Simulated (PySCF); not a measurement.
## Electronic structure of C$_{3}$H$_{6}$O$_{2}$ (SMILES CCOC=O) in real space

The calculation's input:

```
{"job": {"xc": "KT3", "basis": "pcSseg-2", "kind": "nmr", "pop": true}, "charge": 0, "multiplicity": 1}
C     -1.318402     0.351452    -0.000126
C     -0.249356    -0.598701    -0.488147
O      1.004650     0.065429    -0.677235
C      1.758262     0.241949     0.402967
O      1.484940    -0.103884     1.516836
H     -1.425282     1.206478    -0.683959
H     -2.286304    -0.169086     0.054232
H     -1.075690     0.726347     1.004049
H     -0.497949    -1.010914    -1.475684
H     -0.108527    -1.429171     0.220249
H      2.695449     0.760891     0.111475
```

Launched as:

```sh
OMP_NUM_THREADS=1 python ens_run.py task.json out
```

Geometry: PBE0-D3(BJ)/def2-SVP.

All numbers below come from KT3/pcSseg-2, SCF density, gas phase, non-relativistic (PySCF 2.14.0).

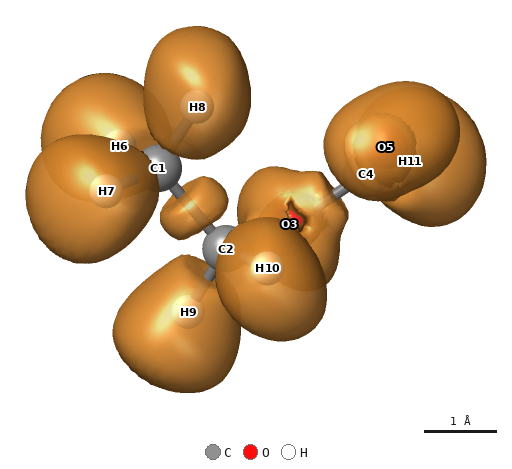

Figure 1. Isosurface of the electron localisation function at 0.75 (orange), seen at a tilt. Core shells and regions of very low density are left out.

**Describe the localisation domains.**

The surface consists of one region between bonded C–C atoms (shared pairs), six regions around hydrogen nuclei and two regions on O in which the atom's valence shell and bonds are merged.


C–O (1.20 Å): the ELF peaks at about 0.85 between the atoms; a short, multiple covalent bond. C–C (1.51 Å): the ELF peaks at about 0.95 between the atoms (a shared electron pair).

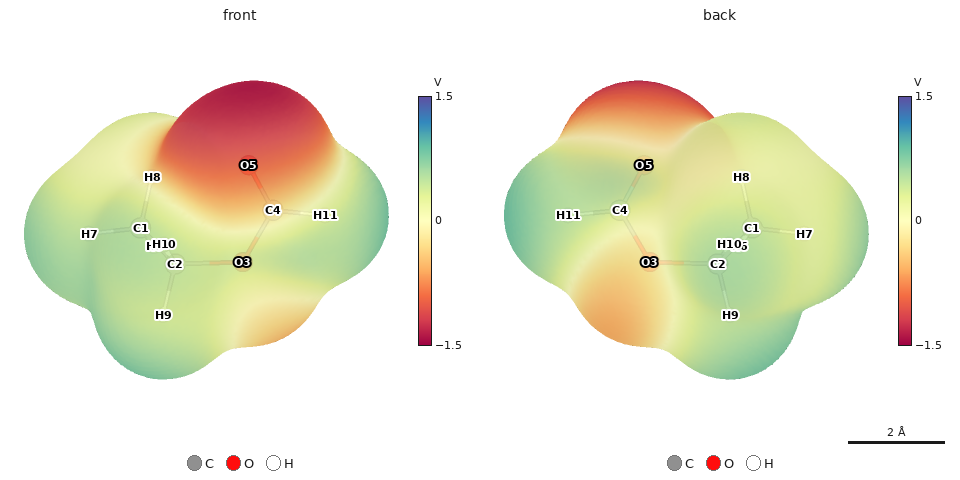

Figure 2. The electrostatic potential painted on the density surface at 0.001 e/bohr³, seen from the front and from behind; red is negative and blue positive.

**Where is the surface potential most negative and most positive?**

The most negative region (about −1.4 V, or −32 kcal/mol for a unit charge) lies over O5, the most positive (about +0.8 V, or +18 kcal/mol for a unit charge) over H9 and H11. O5 is the likeliest acceptor of a hydrogen bond.

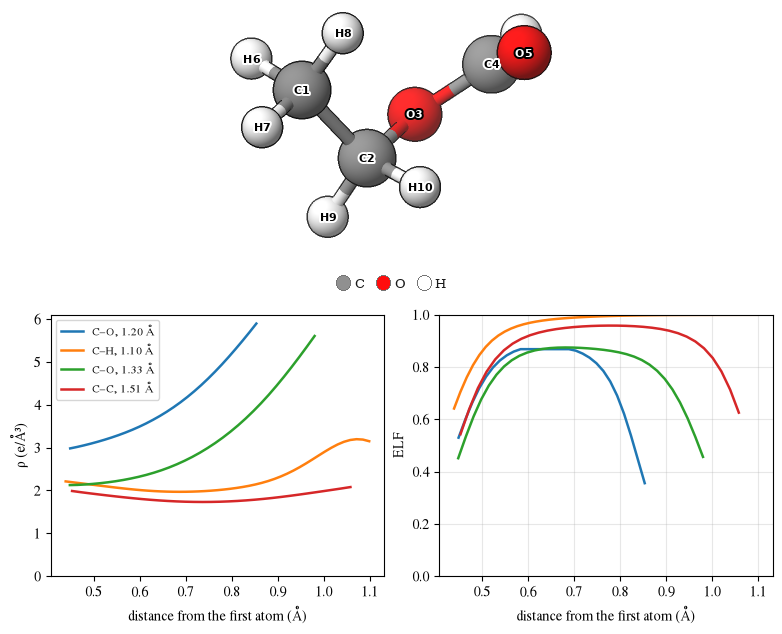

Figure 3. Total electron density and ELF along straight lines between neighbouring atoms. The curves leave out the atomic cores. The structure is drawn too.

**Compare the contacts.**

C–O (1.20 Å): ρ at the midpoint is about 3.5 e/Å³; the ELF peaks at about 0.85 between the atoms; a short, multiple covalent bond.
C–H (1.10 Å): the density is about 2.1 e/Å³ at the midpoint; the ELF climbs to about 1 towards the hydrogen, as it does in any bond to H (an ordinary covalent bond to hydrogen).
C–O (1.33 Å): ρ is about 2.5 e/Å³ halfway; the ELF peaks at about 0.85 between the atoms; a shared but strongly polarised pair.
C–C (1.51 Å): the density is about 1.7 e/Å³ at the midpoint; the ELF peaks at about 0.95 between the atoms, as expected for a covalent bond.

The KT3/pcSseg-2 NMR shielding run behind this (11 atoms in its input) took 39 s (wall time) on one thread of Arm Neoverse V2, with a peak memory of 0.92 GiB. The host was shared with other jobs, which can slow a run.
